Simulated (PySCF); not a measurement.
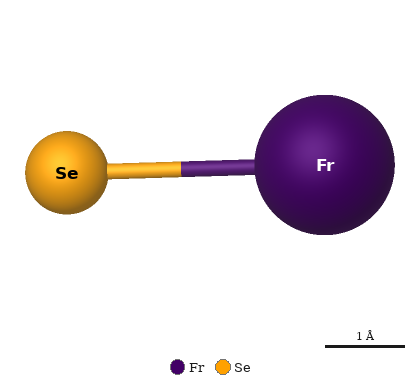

A diatomic species, drawn at its wB97X/cc-pVTZ-DK/X2C (UKS) bond length. State: neutral, doublet. Singly occupied orbitals: π↑. Program: PySCF 2.14.0; spin-free X2C-1e, Gaussian nucleus.

Give the equilibrium distance, the harmonic wavenumber and the dissociation energy to ground-configuration atoms with LDA/cc-pVTZ-DK/X2C (UKS); MP2/cc-pVTZ-DK/X2C (UHF); PBE/cc-pVTZ-DK/X2C (UKS); PBE0/cc-pVTZ-DK/X2C (UKS); wB97X/cc-pVTZ-DK/X2C (UKS).

The species is FrSe.

```json
{"level": "LDA/cc-pVTZ-DK/X2C (UKS)", "r_e (Å)": "3.190", "ω_e (cm⁻¹)": "128", "D_e (eV)": "2.84"}
{"level": "MP2/cc-pVTZ-DK/X2C (UHF)", "r_e (Å)": "3.258", "ω_e (cm⁻¹)": "123", "D_e (eV)": "2.34"}
{"level": "PBE/cc-pVTZ-DK/X2C (UKS)", "r_e (Å)": "3.264", "ω_e (cm⁻¹)": "119", "D_e (eV)": "2.50"}
{"level": "PBE0/cc-pVTZ-DK/X2C (UKS)", "r_e (Å)": "3.257", "ω_e (cm⁻¹)": "123", "D_e (eV)": "2.46"}
{"level": "wB97X/cc-pVTZ-DK/X2C (UKS)", "r_e (Å)": "3.298", "ω_e (cm⁻¹)": "122", "D_e (eV)": "2.75"}
```
